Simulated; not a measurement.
## Molecular dynamics, with input and output: AlH₂Cl (part 1 of 5)

AlH₂Cl, computed with RKS PBE/def2-SVP.

It belongs to a series of runs on one base structure; here: dynamics from the highest image of the converged band. Figures and captions count atoms from 1; the log counts them from 0 in places.

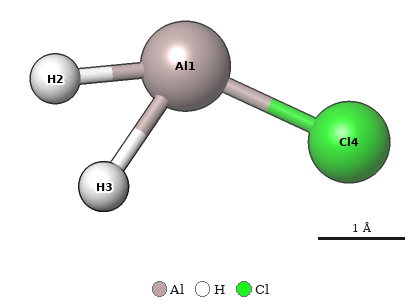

Fig. 1: The structure as given in the input (ball-and-stick view, seen at an oblique angle; atoms are numbered from 1 in the order of the input). Sticks mark near contacts.

### Input file
```yaml
crystal:
  periodic: [false, false, false]
  atoms:
    - { symbol: Al, position_ang: [-0.274939, 0.0, 0.576797] }
    - { symbol: H, position_ang: [1.118006, 0.0, 1.321559] }
    - { symbol: H, position_ang: [1.464763, 0.0, -0.064525] }
    - { symbol: Cl, position_ang: [-1.31883, 0.0, -1.26273] }
basis:
  gaussian: { orbitals: def2-SVP }
hamiltonian:
  xc: pbe
md:
  timestep: 0.5
  n_steps: 200
  ensemble: nve
  temperature: 300.0
  initial_velocities: maxwell_boltzmann
  seed: 9430
```

Hardware: 1 thread of Arm Neoverse V1, 24 GiB of memory available, shared host.

Command:
```bash
dft run input.yaml --threads 1 --pin off --max-ram 2048MiB --backend cpu --events-out ev --progress --plain --runs-dir out
```

### What the program printed
```
Engine: dft, aarch64-unknown-linux-gnu
Functional definition: PBE
  parameter kappa = 0.804
  parameter beta = 0.06672455060314922
  exchange = pbe_x(kappa = kappa, mu = beta*pi^2/3)
  correlation = pbe_c(beta = beta)
504 factors; their error is unknown
mean field evaluation 1: about -19132.3347 eV, gradient 2.2e1 eV
mean field evaluation 2: about -19125.7987 eV, gradient 3.5e1 eV
mean field evaluation 4: about -19135.1050 eV, gradient 5.9e0 eV
mean field evaluation 8: about -19135.3050 eV, gradient 1.0e-1 eV
mean field evaluation 16: about -19135.2749 eV, gradient 4.1e-5 eV
mean field -19135.27485035 eV, -703.2083803952 hartree, gradient 5.3e-6 eV, S^2 0.000000; 0 other end points of the search recorded, 0 dependent functions left out
the calculation of the forces begins
reference -19135.27488151 eV, -703.2083815402 hartree; 16, 16 occupied and 30, 30 virtual orbitals, 504 factors
md step     0: t =     0.00 fs  T =   300.0 K  F+E_penalty+E_count = -19135.27485035 eV  E_kin = 0.077556 eV  conserved = -19135.19729435 eV  (28 SCF iters)
these checks for a lower state are left out or cut short: starts, cluster_reference, orbital_swaps, neighbouring_geometries, increment
504 factors; their error is unknown
mean field -19135.27441013 eV, -703.2083642173 hartree, gradient 1.1e-5 eV, S^2 0.000000; 0 other end points of the search recorded, 0 dependent functions left out
the calculation of the forces begins
reference -19135.27444129 eV, -703.2083653624 hartree; 16, 16 occupied and 30, 30 virtual orbitals, 504 factors
md step     1: t =     0.50 fs  T =   298.3 K  F+E_penalty+E_count = -19135.27441013 eV  E_kin = 0.077119 eV  conserved = -19135.19729080 eV  (29 SCF iters)
[... from here on the SCF iterations and repeated set-up lines of each step are left out, up to the last step ...]
md step     2: t =     1.00 fs  T =   292.9 K  F+E_penalty+E_count = -19135.27301087 eV  E_kin = 0.075727 eV  conserved = -19135.19728384 eV  (29 SCF iters)
md step     3: t =     1.50 fs  T =   284.2 K  F+E_penalty+E_count = -19135.27075617 eV  E_kin = 0.073482 eV  conserved = -19135.19727413 eV  (29 SCF iters)
md step     4: t =     2.00 fs  T =   272.8 K  F+E_penalty+E_count = -19135.26779371 eV  E_kin = 0.070531 eV  conserved = -19135.19726252 eV  (29 SCF iters)
md step     5: t =     2.50 fs  T =   259.4 K  F+E_penalty+E_count = -19135.26430138 eV  E_kin = 0.067051 eV  conserved = -19135.19725017 eV  (29 SCF iters)
md step     6: t =     3.00 fs  T =   244.6 K  F+E_penalty+E_count = -19135.26047072 eV  E_kin = 0.063233 eV  conserved = -19135.19723804 eV  (29 SCF iters)
md step     7: t =     3.50 fs  T =   229.2 K  F+E_penalty+E_count = -19135.25649089 eV  E_kin = 0.059264 eV  conserved = -19135.19722707 eV  (29 SCF iters)
md step     8: t =     4.00 fs  T =   214.0 K  F+E_penalty+E_count = -19135.25253402 eV  E_kin = 0.055316 eV  conserved = -19135.19721789 eV  (29 SCF iters)
md step     9: t =     4.50 fs  T =   199.3 K  F+E_penalty+E_count = -19135.24874450 eV  E_kin = 0.051534 eV  conserved = -19135.19721089 eV  (29 SCF iters)
md step    10: t =     5.00 fs  T =   185.8 K  F+E_penalty+E_count = -19135.24523291 eV  E_kin = 0.048027 eV  conserved = -19135.19720611 eV  (29 SCF iters)
md step    11: t =     5.50 fs  T =   173.6 K  F+E_penalty+E_count = -19135.24207543 eV  E_kin = 0.044872 eV  conserved = -19135.19720324 eV  (21 SCF iters)
md step    12: t =     6.00 fs  T =   162.9 K  F+E_penalty+E_count = -19135.23931817 eV  E_kin = 0.042116 eV  conserved = -19135.19720186 eV  (21 SCF iters)
md step    13: t =     6.50 fs  T =   153.9 K  F+E_penalty+E_count = -19135.23698502 eV  E_kin = 0.039784 eV  conserved = -19135.19720107 eV  (21 SCF iters)
md step    14: t =     7.00 fs  T =   146.6 K  F+E_penalty+E_count = -19135.23508866 eV  E_kin = 0.037888 eV  conserved = -19135.19720031 eV  (21 SCF iters)
md step    15: t =     7.50 fs  T =   141.0 K  F+E_penalty+E_count = -19135.23364117 eV  E_kin = 0.036442 eV  conserved = -19135.19719891 eV  (22 SCF iters)
md step    16: t =     8.00 fs  T =   137.2 K  F+E_penalty+E_count = -19135.23266456 eV  E_kin = 0.035468 eV  conserved = -19135.19719630 eV  (29 SCF iters)
md step    17: t =     8.50 fs  T =   135.4 K  F+E_penalty+E_count = -19135.23219950 eV  E_kin = 0.035007 eV  conserved = -19135.19719205 eV  (29 SCF iters)
md step    18: t =     9.00 fs  T =   135.9 K  F+E_penalty+E_count = -19135.23231239 eV  E_kin = 0.035126 eV  conserved = -19135.19718593 eV  (29 SCF iters)
md step    19: t =     9.50 fs  T =   139.0 K  F+E_penalty+E_count = -19135.23310063 eV  E_kin = 0.035923 eV  conserved = -19135.19717733 eV  (29 SCF iters)
md step    20: t =    10.00 fs  T =   145.2 K  F+E_penalty+E_count = -19135.23469914 eV  E_kin = 0.037533 eV  conserved = -19135.19716588 eV  (27 SCF iters)
md step    21: t =    10.50 fs  T =   155.3 K  F+E_penalty+E_count = -19135.23728752 eV  E_kin = 0.040137 eV  conserved = -19135.19715083 eV  (30 SCF iters)
md step    22: t =    11.00 fs  T =   170.1 K  F+E_penalty+E_count = -19135.24110209 eV  E_kin = 0.043971 eV  conserved = -19135.19713093 eV  (29 SCF iters)
md step    23: t =    11.50 fs  T =   190.9 K  F+E_penalty+E_count = -19135.24645510 eV  E_kin = 0.049351 eV  conserved = -19135.19710425 eV  (29 SCF iters)
md step    24: t =    12.00 fs  T =   219.3 K  F+E_penalty+E_count = -19135.25376489 eV  E_kin = 0.056697 eV  conserved = -19135.19706785 eV  (29 SCF iters)
md step    25: t =    12.50 fs  T =   257.6 K  F+E_penalty+E_count = -19135.26360153 eV  E_kin = 0.066584 eV  conserved = -19135.19701749 eV  (29 SCF iters)
md step    26: t =    13.00 fs  T =   308.7 K  F+E_penalty+E_count = -19135.27675341 eV  E_kin = 0.079806 eV  conserved = -19135.19694713 eV  (29 SCF iters)
md step    27: t =    13.50 fs  T =   377.0 K  F+E_penalty+E_count = -19135.29432192 eV  E_kin = 0.097473 eV  conserved = -19135.19684857 eV  (29 SCF iters)
md step    28: t =    14.00 fs  T =   468.6 K  F+E_penalty+E_count = -19135.31785111 eV  E_kin = 0.121140 eV  conserved = -19135.19671120 eV  (29 SCF iters)
md step    29: t =    14.50 fs  T =   591.7 K  F+E_penalty+E_count = -19135.34949646 eV  E_kin = 0.152974 eV  conserved = -19135.19652290 eV  (27 SCF iters)
md step    30: t =    15.00 fs  T =   758.0 K  F+E_penalty+E_count = -19135.39222333 eV  E_kin = 0.195950 eV  conserved = -19135.19627371 eV  (28 SCF iters)
md step    31: t =    15.50 fs  T =   982.6 K  F+E_penalty+E_count = -19135.44998233 eV  E_kin = 0.254014 eV  conserved = -19135.19596788 eV  (28 SCF iters)
md step    32: t =    16.00 fs  T =  1284.4 K  F+E_penalty+E_count = -19135.52768995 eV  E_kin = 0.332033 eV  conserved = -19135.19565727 eV  (28 SCF iters)
md step    33: t =    16.50 fs  T =  1682.7 K  F+E_penalty+E_count = -19135.63053519 eV  E_kin = 0.435013 eV  conserved = -19135.19552191 eV  (27 SCF iters)
md step    34: t =    17.00 fs  T =  2187.3 K  F+E_penalty+E_count = -19135.76148001 eV  E_kin = 0.565451 eV  conserved = -19135.19602899 eV  (27 SCF iters)
md step    35: t =    17.50 fs  T =  2772.3 K  F+E_penalty+E_count = -19135.91482190 eV  E_kin = 0.716701 eV  conserved = -19135.19812077 eV  (26 SCF iters)
md step    36: t =    18.00 fs  T =  3330.3 K  F+E_penalty+E_count = -19136.06387942 eV  E_kin = 0.860941 eV  conserved = -19135.20293833 eV  (26 SCF iters)
md step    37: t =    18.50 fs  T =  3632.4 K  F+E_penalty+E_count = -19136.14877144 eV  E_kin = 0.939056 eV  conserved = -19135.20971557 eV  (25 SCF iters)
md step    38: t =    19.00 fs  T =  3427.2 K  F+E_penalty+E_count = -19136.09712579 eV  E_kin = 0.886008 eV  conserved = -19135.21111806 eV  (26 SCF iters)
md step    39: t =    19.50 fs  T =  2856.6 K  F+E_penalty+E_count = -19135.93494204 eV  E_kin = 0.738491 eV  conserved = -19135.19645145 eV  (26 SCF iters)
md step    40: t =    20.00 fs  T =  2770.9 K  F+E_penalty+E_count = -19135.89891357 eV  E_kin = 0.716322 eV  conserved = -19135.18259160 eV  (25 SCF iters)
md step    41: t =    20.50 fs  T =  3777.1 K  F+E_penalty+E_count = -19136.17360177 eV  E_kin = 0.976443 eV  conserved = -19135.19715873 eV  (27 SCF iters)
md step    42: t =    21.00 fs  T =  5218.5 K  F+E_penalty+E_count = -19136.56201044 eV  E_kin = 1.349086 eV  conserved = -19135.21292458 eV  (26 SCF iters)
md step    43: t =    21.50 fs  T =  6184.5 K  F+E_penalty+E_count = -19136.81153181 eV  E_kin = 1.598813 eV  conserved = -19135.21271861 eV  (26 SCF iters)
md step    44: t =    22.00 fs  T =  6482.4 K  F+E_penalty+E_count = -19136.88238074 eV  E_kin = 1.675835 eV  conserved = -19135.20654581 eV  (27 SCF iters)
md step    45: t =    22.50 fs  T =  6353.2 K  F+E_penalty+E_count = -19136.84386748 eV  E_kin = 1.642442 eV  conserved = -19135.20142569 eV  (27 SCF iters)
md step    46: t =    23.00 fs  T =  6062.2 K  F+E_penalty+E_count = -19136.76562340 eV  E_kin = 1.567207 eV  conserved = -19135.19841632 eV  (27 SCF iters)
md step    47: t =    23.50 fs  T =  5782.5 K  F+E_penalty+E_count = -19136.69170304 eV  E_kin = 1.494886 eV  conserved = -19135.19681689 eV  (27 SCF iters)
md step    48: t =    24.00 fs  T =  5611.1 K  F+E_penalty+E_count = -19136.64653034 eV  E_kin = 1.450589 eV  conserved = -19135.19594163 eV  (27 SCF iters)
md step    49: t =    24.50 fs  T =  5602.5 K  F+E_penalty+E_count = -19136.64377966 eV  E_kin = 1.448368 eV  conserved = -19135.19541127 eV  (27 SCF iters)
md step    50: t =    25.00 fs  T =  5789.1 K  F+E_penalty+E_count = -19136.69170216 eV  E_kin = 1.496593 eV  conserved = -19135.19510928 eV  (27 SCF iters)
md step    51: t =    25.50 fs  T =  6187.6 K  F+E_penalty+E_count = -19136.79477911 eV  E_kin = 1.599624 eV  conserved = -19135.19515546 eV  (26 SCF iters)
md step    52: t =    26.00 fs  T =  6792.1 K  F+E_penalty+E_count = -19136.95187262 eV  E_kin = 1.755898 eV  conserved = -19135.19597456 eV  (25 SCF iters)
md step    53: t =    26.50 fs  T =  7548.9 K  F+E_penalty+E_count = -19137.14995546 eV  E_kin = 1.951533 eV  conserved = -19135.19842289 eV  (25 SCF iters)
md step    54: t =    27.00 fs  T =  8310.5 K  F+E_penalty+E_count = -19137.35214182 eV  E_kin = 2.148440 eV  conserved = -19135.20370168 eV  (25 SCF iters)
md step    55: t =    27.50 fs  T =  8785.3 K  F+E_penalty+E_count = -19137.48320510 eV  E_kin = 2.271179 eV  conserved = -19135.21202624 eV  (25 SCF iters)
md step    56: t =    28.00 fs  T =  8583.5 K  F+E_penalty+E_count = -19137.43677850 eV  E_kin = 2.219011 eV  conserved = -19135.21776744 eV  (25 SCF iters)
md step    57: t =    28.50 fs  T =  7616.3 K  F+E_penalty+E_count = -19137.17427835 eV  E_kin = 1.968973 eV  conserved = -19135.20530558 eV  (25 SCF iters)
md step    58: t =    29.00 fs  T =  6743.6 K  F+E_penalty+E_count = -19136.92335241 eV  E_kin = 1.743363 eV  conserved = -19135.17998956 eV  (25 SCF iters)
md step    59: t =    29.50 fs  T =  7103.5 K  F+E_penalty+E_count = -19137.02637359 eV  E_kin = 1.836406 eV  conserved = -19135.18996714 eV  (26 SCF iters)
md step    60: t =    30.00 fs  T =  8281.1 K  F+E_penalty+E_count = -19137.35506228 eV  E_kin = 2.140821 eV  conserved = -19135.21424108 eV  (23 SCF iters)
md step    61: t =    30.50 fs  T =  9027.3 K  F+E_penalty+E_count = -19137.55029096 eV  E_kin = 2.333748 eV  conserved = -19135.21654336 eV  (24 SCF iters)
md step    62: t =    31.00 fs  T =  8953.5 K  F+E_penalty+E_count = -19137.52300360 eV  E_kin = 2.314666 eV  conserved = -19135.20833729 eV  (24 SCF iters)
md step    63: t =    31.50 fs  T =  8366.5 K  F+E_penalty+E_count = -19137.36406700 eV  E_kin = 2.162919 eV  conserved = -19135.20114846 eV  (24 SCF iters)
md step    64: t =    32.00 fs  T =  7642.6 K  F+E_penalty+E_count = -19137.17281914 eV  E_kin = 1.975777 eV  conserved = -19135.19704213 eV  (25 SCF iters)
md step    65: t =    32.50 fs  T =  7023.9 K  F+E_penalty+E_count = -19137.01089153 eV  E_kin = 1.815823 eV  conserved = -19135.19506902 eV  (26 SCF iters)
md step    66: t =    33.00 fs  T =  6635.0 K  F+E_penalty+E_count = -19136.90951256 eV  E_kin = 1.715293 eV  conserved = -19135.19421958 eV  (26 SCF iters)
md step    67: t =    33.50 fs  T =  6532.0 K  F+E_penalty+E_count = -19136.88262512 eV  E_kin = 1.688661 eV  conserved = -19135.19396376 eV  (27 SCF iters)
md step    68: t =    34.00 fs  T =  6731.3 K  F+E_penalty+E_count = -19136.93439926 eV  E_kin = 1.740184 eV  conserved = -19135.19421574 eV  (25 SCF iters)
md step    69: t =    34.50 fs  T =  7214.8 K  F+E_penalty+E_count = -19137.06047063 eV  E_kin = 1.865164 eV  conserved = -19135.19530688 eV  (25 SCF iters)
md step    70: t =    35.00 fs  T =  7910.5 K  F+E_penalty+E_count = -19137.24309282 eV  E_kin = 2.045035 eV  conserved = -19135.19805823 eV  (24 SCF iters)
md step    71: t =    35.50 fs  T =  8649.1 K  F+E_penalty+E_count = -19137.43968382 eV  E_kin = 2.235976 eV  conserved = -19135.20370733 eV  (25 SCF iters)
md step    72: t =    36.00 fs  T =  9110.7 K  F+E_penalty+E_count = -19137.56791705 eV  E_kin = 2.355305 eV  conserved = -19135.21261163 eV  (24 SCF iters)
md step    73: t =    36.50 fs  T =  8867.9 K  F+E_penalty+E_count = -19137.51164107 eV  E_kin = 2.292526 eV  conserved = -19135.21911545 eV  (25 SCF iters)
md step    74: t =    37.00 fs  T =  7801.1 K  F+E_penalty+E_count = -19137.22298518 eV  E_kin = 2.016728 eV  conserved = -19135.20625738 eV  (25 SCF iters)
md step    75: t =    37.50 fs  T =  6815.0 K  F+E_penalty+E_count = -19136.94047747 eV  E_kin = 1.761824 eV  conserved = -19135.17865365 eV  (26 SCF iters)
md step    76: t =    38.00 fs  T =  7144.8 K  F+E_penalty+E_count = -19137.03664185 eV  E_kin = 1.847079 eV  conserved = -19135.18956260 eV  (25 SCF iters)
md step    77: t =    38.50 fs  T =  8342.0 K  F+E_penalty+E_count = -19137.37217429 eV  E_kin = 2.156586 eV  conserved = -19135.21558813 eV  (25 SCF iters)
md step    78: t =    39.00 fs  T =  9067.2 K  F+E_penalty+E_count = -19137.56147651 eV  E_kin = 2.344050 eV  conserved = -19135.21742697 eV  (24 SCF iters)
md step    79: t =    39.50 fs  T =  8930.9 K  F+E_penalty+E_count = -19137.51725137 eV  E_kin = 2.308824 eV  conserved = -19135.20842762 eV  (23 SCF iters)
md step    80: t =    40.00 fs  T =  8278.5 K  F+E_penalty+E_count = -19137.34098257 eV  E_kin = 2.140156 eV  conserved = -19135.20082648 eV  (23 SCF iters)
md step    81: t =    40.50 fs  T =  7512.0 K  F+E_penalty+E_count = -19137.13857621 eV  E_kin = 1.941991 eV  conserved = -19135.19658515 eV  (25 SCF iters)
md step    82: t =    41.00 fs  T =  6883.6 K  F+E_penalty+E_count = -19136.97415791 eV  E_kin = 1.779537 eV  conserved = -19135.19462050 eV  (24 SCF iters)
md step    83: t =    41.50 fs  T =  6518.7 K  F+E_penalty+E_count = -19136.87908456 eV  E_kin = 1.685221 eV  conserved = -19135.19386338 eV  (25 SCF iters)
md step    84: t =    42.00 fs  T =  6468.3 K  F+E_penalty+E_count = -19136.86594761 eV  E_kin = 1.672175 eV  conserved = -19135.19377280 eV  (26 SCF iters)
md step    85: t =    42.50 fs  T =  6738.3 K  F+E_penalty+E_count = -19136.93627143 eV  E_kin = 1.741983 eV  conserved = -19135.19428881 eV  (25 SCF iters)
md step    86: t =    43.00 fs  T =  7293.7 K  F+E_penalty+E_count = -19137.08138824 eV  E_kin = 1.885573 eV  conserved = -19135.19581478 eV  (25 SCF iters)
md step    87: t =    43.50 fs  T =  8035.5 K  F+E_penalty+E_count = -19137.27662362 eV  E_kin = 2.077338 eV  conserved = -19135.19928560 eV  (25 SCF iters)
md step    88: t =    44.00 fs  T =  8752.4 K  F+E_penalty+E_count = -19137.46861495 eV  E_kin = 2.262677 eV  conserved = -19135.20593835 eV  (24 SCF iters)
md step    89: t =    44.50 fs  T =  9077.6 K  F+E_penalty+E_count = -19137.56200090 eV  E_kin = 2.346735 eV  conserved = -19135.21526626 eV  (23 SCF iters)
md step    90: t =    45.00 fs  T =  8597.8 K  F+E_penalty+E_count = -19137.44128087 eV  E_kin = 2.222708 eV  conserved = -19135.21857335 eV  (24 SCF iters)
md step    91: t =    45.50 fs  T =  7410.8 K  F+E_penalty+E_count = -19137.11430063 eV  E_kin = 1.915843 eV  conserved = -19135.19845751 eV  (23 SCF iters)
md step    92: t =    46.00 fs  T =  6696.5 K  F+E_penalty+E_count = -19136.90753508 eV  E_kin = 1.731191 eV  conserved = -19135.17634446 eV  (25 SCF iters)
md step    93: t =    46.50 fs  T =  7392.7 K  F+E_penalty+E_count = -19137.10919812 eV  E_kin = 1.911151 eV  conserved = -19135.19804662 eV  (25 SCF iters)
md step    94: t =    47.00 fs  T =  8580.8 K  F+E_penalty+E_count = -19137.43680007 eV  E_kin = 2.218299 eV  conserved = -19135.21850069 eV  (23 SCF iters)
md step    95: t =    47.50 fs  T =  9069.7 K  F+E_penalty+E_count = -19137.56008024 eV  E_kin = 2.344686 eV  conserved = -19135.21539383 eV  (23 SCF iters)
md step    96: t =    48.00 fs  T =  8749.3 K  F+E_penalty+E_count = -19137.46791854 eV  E_kin = 2.261857 eV  conserved = -19135.20606113 eV  (23 SCF iters)
md step    97: t =    48.50 fs  T =  8030.9 K  F+E_penalty+E_count = -19137.27551348 eV  E_kin = 2.076152 eV  conserved = -19135.19936181 eV  (23 SCF iters)
md step    98: t =    49.00 fs  T =  7283.7 K  F+E_penalty+E_count = -19137.07883232 eV  E_kin = 1.882981 eV  conserved = -19135.19585157 eV  (24 SCF iters)
md step    99: t =    49.50 fs  T =  6721.1 K  F+E_penalty+E_count = -19136.93183342 eV  E_kin = 1.737534 eV  conserved = -19135.19429949 eV  (22 SCF iters)
md step   100: t =    50.00 fs  T =  6443.8 K  F+E_penalty+E_count = -19136.85962004 eV  E_kin = 1.665855 eV  conserved = -19135.19376475 eV  (25 SCF iters)
md step   101: t =    50.50 fs  T =  6488.2 K  F+E_penalty+E_count = -19136.87117027 eV  E_kin = 1.677328 eV  conserved = -19135.19384193 eV  (25 SCF iters)
md step   102: t =    51.00 fs  T =  6848.9 K  F+E_penalty+E_count = -19136.96517100 eV  E_kin = 1.770577 eV  conserved = -19135.19459440 eV  (25 SCF iters)
md step   103: t =    51.50 fs  T =  7475.3 K  F+E_penalty+E_count = -19137.12909578 eV  E_kin = 1.932526 eV  conserved = -19135.19657008 eV  (24 SCF iters)
md step   104: t =    52.00 fs  T =  8241.4 K  F+E_penalty+E_count = -19137.33140515 eV  E_kin = 2.130556 eV  conserved = -19135.20084884 eV  (23 SCF iters)
md step   105: t =    52.50 fs  T =  8892.4 K  F+E_penalty+E_count = -19137.50739875 eV  E_kin = 2.298874 eV  conserved = -19135.20852495 eV  (23 SCF iters)
md step   106: t =    53.00 fs  T =  9022.7 K  F+E_penalty+E_count = -19137.55015127 eV  E_kin = 2.332551 eV  conserved = -19135.21760018 eV  (23 SCF iters)
md step   107: t =    53.50 fs  T =  8285.1 K  F+E_penalty+E_count = -19137.35751116 eV  E_kin = 2.141859 eV  conserved = -19135.21565216 eV  (23 SCF iters)
md step   108: t =    54.00 fs  T =  7078.0 K  F+E_penalty+E_count = -19137.01908548 eV  E_kin = 1.829797 eV  conserved = -19135.18928816 eV  (23 SCF iters)
md step   109: t =    54.50 fs  T =  6754.5 K  F+E_penalty+E_count = -19136.92480852 eV  E_kin = 1.746161 eV  conserved = -19135.17864743 eV  (25 SCF iters)
md step   110: t =    55.00 fs  T =  7751.0 K  F+E_penalty+E_count = -19137.21040895 eV  E_kin = 2.003779 eV  conserved = -19135.20662947 eV  (24 SCF iters)
md step   111: t =    55.50 fs  T =  8813.4 K  F+E_penalty+E_count = -19137.49776111 eV  E_kin = 2.278431 eV  conserved = -19135.21933031 eV  (23 SCF iters)
md step   112: t =    56.00 fs  T =  9039.5 K  F+E_penalty+E_count = -19137.54957115 eV  E_kin = 2.336889 eV  conserved = -19135.21268168 eV  (23 SCF iters)
md step   113: t =    56.50 fs  T =  8557.6 K  F+E_penalty+E_count = -19137.41605625 eV  E_kin = 2.212318 eV  conserved = -19135.20373851 eV  (23 SCF iters)
md step   114: t =    57.00 fs  T =  7800.1 K  F+E_penalty+E_count = -19137.21455577 eV  E_kin = 2.016494 eV  conserved = -19135.19806202 eV  (23 SCF iters)
md step   115: t =    57.50 fs  T =  7090.9 K  F+E_penalty+E_count = -19137.02838533 eV  E_kin = 1.833138 eV  conserved = -19135.19524700 eV  (24 SCF iters)
md step   116: t =    58.00 fs  T =  6604.7 K  F+E_penalty+E_count = -19136.90151361 eV  E_kin = 1.707451 eV  conserved = -19135.19406256 eV  (25 SCF iters)
```

The PBE/def2-SVP dynamics run behind this (4 atoms in its input) took 2.2 min on one thread of Arm Neoverse V1. The machine was shared, so the time is rough. The program was a development build.
